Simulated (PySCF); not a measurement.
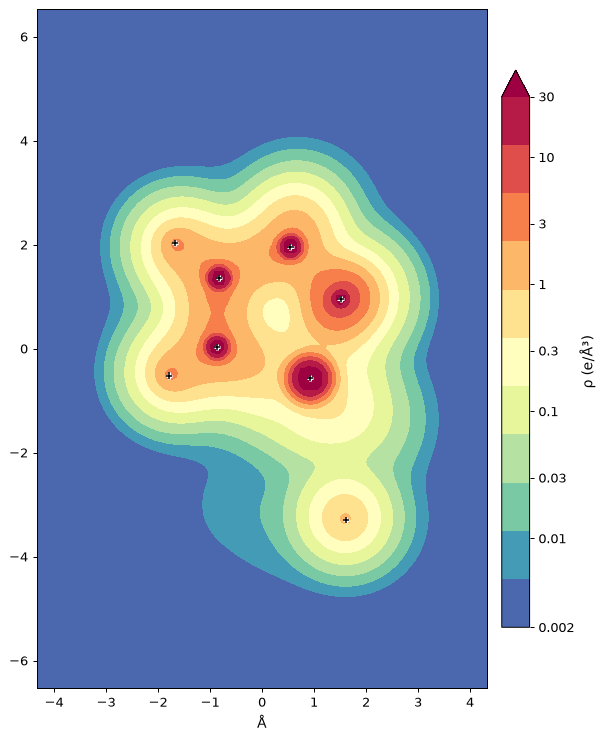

The electron density on a plane through atoms (crosses mark nuclei in the plane).

All numbers below come from PBE0/pcSseg-1, SCF density, gas phase, non-relativistic (PySCF).

Candidates:
A. CH8FNSi2 (SMILES C[SiH2]N[SiH2]F)
B. C5H9ClSSi
C. C6H11NOSi

Q: Which system is this?

A: Candidate C: C6H11NOSi on the plane of atoms C8, C7 and H18, which holds Si, C, O and H. C–C (1.33 Å): ρ at the midpoint is about 2.3 e/Å³. C–O (1.40 Å): the density is about 2.1 e/Å³ at the midpoint, with its minimum of 1.8 e/Å³ about 0.5 Å from C.

Time and hardware: 3 timed runs behind this (PBE0/pcSseg-1 NMR shielding; inputs of 13 to 20 atoms) needed 35 to 94 s of wall time each, on one thread of Arm Neoverse N1. The hosts were shared with other jobs.
